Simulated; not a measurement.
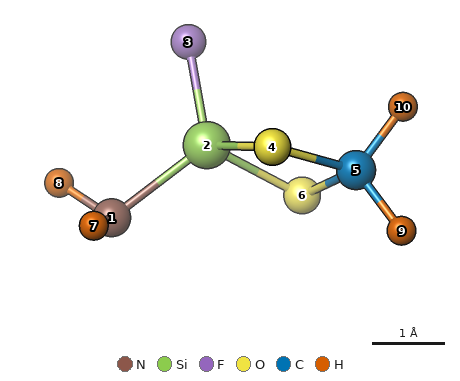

Starting structure of CH$_{4}$FNO$_{2}$Si. A ball-and-stick model, seen at a tilt.

The run was meant to prepare an end point of a later path (inversion) calculation, from a guessed geometry; whether the relaxed structure still is that end point isn't judged here.

Computed with RKS r2SCAN/def2-SVP.

The input:
```yaml
crystal:
  periodic: [false, false, false]
  atoms:
    - { symbol: "N", position_ang: [-0.3085, -1.9556, -0.1058] }
    - { symbol: Si, position_ang: [0.5208, -0.5133, -0.0441] }
    - { symbol: F, position_ang: [2.0404, -0.6368, 0.2073] }
    - { symbol: O, position_ang: [0.1718, 0.5831, -1.179] }
    - { symbol: C, position_ang: [-0.1503, 1.5492, -0.1504] }
    - { symbol: O, position_ang: [-0.2134, 0.5799, 0.9306] }
    - { symbol: H, position_ang: [-0.55262, -2.05777, -1.12] }
    - { symbol: H, position_ang: [0.31963, -2.66485, 0.09715] }
    - { symbol: H, position_ang: [-1.1022, 2.0956, -0.2292] }
    - { symbol: H, position_ang: [0.6652, 2.2851, 0.0141] }
basis:
  gaussian: { orbitals: def2-SVP }
hamiltonian:
  xc: r2scan
relax:
  f_tol: 0.015
  max_steps: 40
```

Run as
```bash
dft run input.yaml --threads 2 --pin off --max-ram 3072MiB --backend cpu --events-out ev --progress --plain --runs-dir out
```

Where does the relaxation end?

Answer. Over 9 geometry steps the energy falls by 83.9 kJ/mol. The largest force component goes from 2.8 to 0.0086 eV/Å. The atom that moves furthest after the best rigid fit is H7 (0.72 Å). By element the largest moves are H 0.72 Å, O 0.33 Å, N 0.30 Å, F 0.24 Å, Si 0.09 Å, C 0.04 Å. Near-neighbour distances that change, for instance: Si2–F3 1.545 → 1.611 Å, Si2–O4 1.616 → 1.682 Å, N1–H8 0.969 → 1.013 Å, Si2–O6 1.638 → 1.682 Å. Among the angles between lasting bonds that change: Si2–N1–H7 103.7° → 124.0°, Si2–N1–H8 107.7° → 122.6°, N1–Si2–F3 115.3° → 104.7°.

History of the run:

| step | E − E(0), kJ/mol | largest force component, eV/Å |
| --- | --- | --- |
| 0 | 0.00 | 2.8049 |
| 1 | -50.61 | 1.4330 |
| 2 | -69.92 | 1.3742 |
| 3 | -76.45 | 0.8807 |
| 4 | -81.80 | 0.3591 |
| 5 | -82.76 | 0.3368 |
| 6 | -83.53 | 0.0713 |
| 7 | -83.84 | 0.0604 |
| 8 | -83.85 | 0.0657 |
| 9 | -83.88 | 0.0086 |

The structure at the end:

```xyz
10

N    -0.1053   -1.9638   -0.3287
Si    0.5878   -0.4596   -0.0472
F     2.1078   -0.7827    0.3791
O     0.4383    0.7761   -1.1781
C    -0.1417    1.5865   -0.1518
O    -0.1787    0.6645    0.9412
H    -1.0664   -2.0986   -0.6177
H     0.4105   -2.8298   -0.2255
H    -1.1597    1.9144   -0.4309
H     0.4980    2.4576    0.0802
```

After the run, drawn alike:

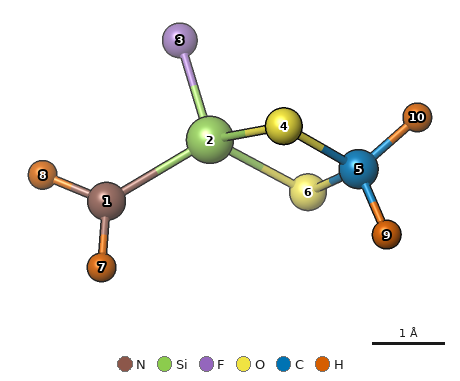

The r2SCAN/def2-SVP relaxation behind this (10 atoms in its input) took 21 s on 2 threads of Intel Xeon 6975P-C (Granite Rapids), with a peak memory of 0.21 GiB. The host was shared with other jobs. The program was a development build.
